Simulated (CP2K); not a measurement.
# GFN1-xTB run of CuOH (SMILES [Cu]O)

What is the vertical ionisation energy of CuOH at GFN1-xTB? 

Program for the calculation: CP2K 2026.2.

10 further runs of the same task are left out: 6 that didn't finish, 4 set aside as unsound or not needed.

## Step 1: The system as given

The species is CuOH (3 atoms), meant as a singlet with charge 0. As SMILES, `[Cu]O`. The coordinates come from a PBE0-D4/def2-TZVP relaxation.

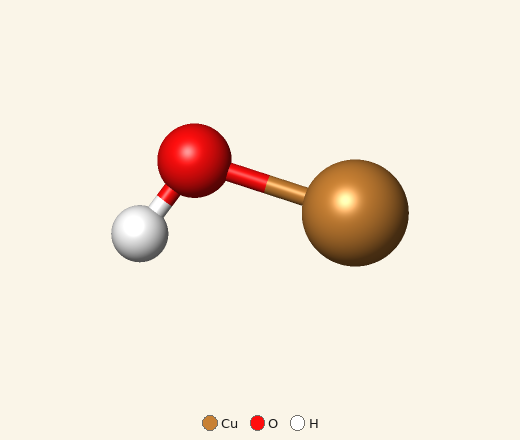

The structure, seen from a chosen angle (copper orange, oxygen red, hydrogen white).

## Step 2: A single-point energy at GFN1-xTB

molecule.inp reads:

```
&GLOBAL
 PROJECT molecule
 RUN_TYPE ENERGY
 PRINT_LEVEL MEDIUM
&END
&FORCE_EVAL
 METHOD Quickstep
 &DFT
  &QS
   METHOD XTB
   EPS_DEFAULT 1.0E-10
   &XTB
    GFN_TYPE 1
    CHECK_ATOMIC_CHARGES F
   &END
  &END
  &POISSON
   PERIODIC NONE
   POISSON_SOLVER ANALYTIC
  &END
  &SCF
   SCF_GUESS ATOMIC
   EPS_SCF 1.0E-06
   MAX_SCF 40
   &OT
    MINIMIZER DIIS
    PRECONDITIONER FULL_SINGLE_INVERSE
   &END
   &OUTER_SCF
    EPS_SCF 1.0E-06
    MAX_SCF 10
   &END
  &END
  &PRINT
   &MOMENTS
    PERIODIC F
    REFERENCE COM
    MAX_MOMENT 1
   &END
   &MO_CUBES
    NLUMO 5
    NHOMO -1
    WRITE_CUBE F
   &END
   &HIRSHFELD OFF
   &END
  &END
 &END
 &SUBSYS
  &CELL
   ABC 13.9 12.9 12.9
   PERIODIC NONE
  &END
  &COORD
   Cu    -1.152790     0.285260    -0.596950
   O      0.412870     0.307820     0.260030
   H      0.739920    -0.593080     0.336920
  &END
  &TOPOLOGY
   &CENTER_COORDINATES
   &END
  &END
 &END
&END
```

Command:

```bash
OMP_NUM_THREADS=1 cp2k.psmp molecule.inp > molecule.out
```

Output:

```text
CP2K| version string:                                       CP2K version 2026.2
[...]
 GLOBAL| Method name                                                        CP2K
[...]
 GLOBAL| Run type                                                         ENERGY
[...]
                             - Atoms:                                          3
[...]
                             - Spherical basis functions:                     15
[...]
 Number of electrons:                                                         18
[...]
     1 OT DIIS     0.80E-01    0.0     0.14257605        -9.5694508244 -9.57E+00
[...]
    13 OT DIIS     0.80E-01    0.0     0.00000044        -9.6939127199 -2.54E-11
  *** SCF run converged in    13 steps ***
[...]
 TB_DIPOLE| Moment [Debye]         -2.20749699      -1.44022019      -1.36711989
 TB_DIPOLE| Derivative [a.u.]       0.00000000       0.00000000       0.00000000
[...]
 ENERGY| Total FORCE_EVAL ( QS ) energy [hartree]             -9.693912719890172
[...]
```

Run time: 0.34 s. Hardware: 1 thread of Arm Neoverse V2, shared host.

## Step 3: The doublet cation

calc.inp reads:

```
&GLOBAL
   PROJECT calc
   RUN_TYPE ENERGY
   PRINT_LEVEL MEDIUM
&END
&FORCE_EVAL
   METHOD Quickstep
   &DFT
      CHARGE 1
      MULTIPLICITY 2
      UKS T
      &QS
         METHOD XTB
         EPS_DEFAULT 1.0E-10
         &XTB
            GFN_TYPE 1
            CHECK_ATOMIC_CHARGES F
         &END
      &END
      &POISSON
         PERIODIC NONE
         POISSON_SOLVER ANALYTIC
      &END
      &SCF
         SCF_GUESS ATOMIC
         EPS_SCF 1.0E-06
         MAX_SCF 40
         &OT ON
            MINIMIZER DIIS
            PRECONDITIONER FULL_SINGLE_INVERSE
         &END
         &OUTER_SCF
            EPS_SCF 1.0E-06
            MAX_SCF 10
         &END
      &END
      &PRINT
         &MOMENTS
            PERIODIC F
            REFERENCE COM
            MAX_MOMENT 1
         &END
         &MO_CUBES
            NLUMO 5
            NHOMO -1
            WRITE_CUBE F
         &END
         &HIRSHFELD OFF
         &END
      &END
   &END
   &SUBSYS
      &CELL
         ABC [angstrom] 13.9 12.9 12.9
         PERIODIC NONE
      &END
      &COORD
         Cu    -1.152790     0.285260    -0.596950
         O      0.412870     0.307820     0.260030
         H      0.739920    -0.593080     0.336920
      &END
      &TOPOLOGY
         &CENTER_COORDINATES
         &END
      &END
   &END
&END
```

Command:

```bash
OMP_NUM_THREADS=1 cp2k.psmp -i calc.inp > calc.out 2>&1
```

Output:

```text
CP2K| version string:                                       CP2K version 2026.2
[...]
 GLOBAL| Method name                                                        CP2K
[...]
 GLOBAL| Run type                                                         ENERGY
[...]
                             - Atoms:                                          3
[...]
                             - Spherical basis functions:                     15
[...]
 Number of electrons:                                                          9
[...]
     1 OT DIIS     0.80E-01    0.0     0.07840071        -9.0100127959 -9.01E+00
[...]
    23 OT DIIS     0.80E-01    0.0     0.00000091        -9.1664959215 -6.02E-11
  *** SCF run converged in    23 steps ***
[...]
 TB_DIPOLE| Moment [Debye]         -2.57193078      -1.70678108      -1.59606382
 TB_DIPOLE| Derivative [a.u.]       0.00000000       0.00000000       0.00000000
[...]
 ENERGY| Total FORCE_EVAL ( QS ) energy [hartree]             -9.166495921470082
[...]
```

It took 0.5 s on 1 thread of Arm Neoverse V2, shared host.

## Step 4: Summary of results

At GFN1-xTB:

| quantity | value |
| --- | --- |
| singlet CuOH: total energy | -9.69391 Eh |
| singlet CuOH: dipole moment (from atomic charges alone) | 2.97 D |
| singlet CuOH: HOMO energy | -10.90 eV |
| singlet CuOH: dispersion energy | -0.85 kJ/mol |
| doublet cation: total energy | -9.16650 Eh |
| doublet cation: HOMO energy (highest over α and β) | -17.93 eV |
| doublet cation: dispersion energy | -0.85 kJ/mol |
| vertical ionisation energy (to the doublet cation) | 14.352 eV |

The vertical ionisation energy comes to 14.35 eV (1385 kJ/mol). No empirical shift is applied, and without it xTB methods put this difference several eV too high. The dipole (singlet CuOH) comes from point charges on the atoms alone, without atomic dipoles, so it is partial.
